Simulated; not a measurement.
# Liquid 65SiO₂-11Li₂O-11Na₂O-14SrO (mol %) at 2000 K: density of states

Liquid 65SiO₂-11Li₂O-11Na₂O-14SrO (mol %) at 2000 K. The cell, 106 atoms, is a snapshot of molecular dynamics with a classical force field. Computed with PBE (a plane-wave cutoff of 420 eV and the Γ point alone). The curves show what each element contributes.

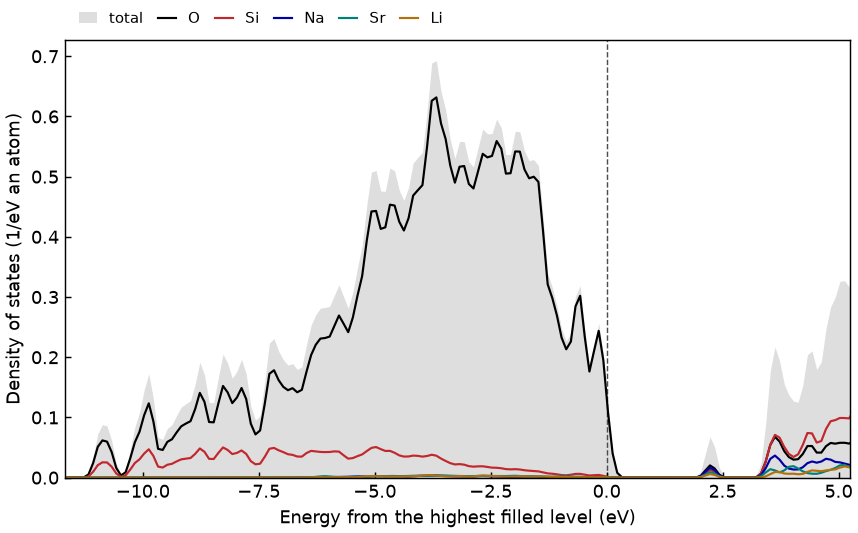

Filled and empty levels are 2.2 eV apart. Only the Γ point was run; other k-points may narrow this a little. The uppermost 1.5 eV of filled states are almost all O p. Above the gap the curves fall short of the total, since atomic orbitals describe the empty states only in part. The lone peak at 2.2 eV is a single level: the Γ point catches only the bottom of that band, and more k-points would fill the empty stretch above it. PBE as a rule gives too small a gap. This cell is one sample of the disorder; single levels at the edges of the gap, and with them its width, differ from sample to sample.

Run time: 25 s on 4 threads of Arm Neoverse V2, shared host (SCF and DOS, PBE, Na8Sr5Li8Si24O61, 106 atoms, k-mesh 1×1×1, cutoff 420 eV).
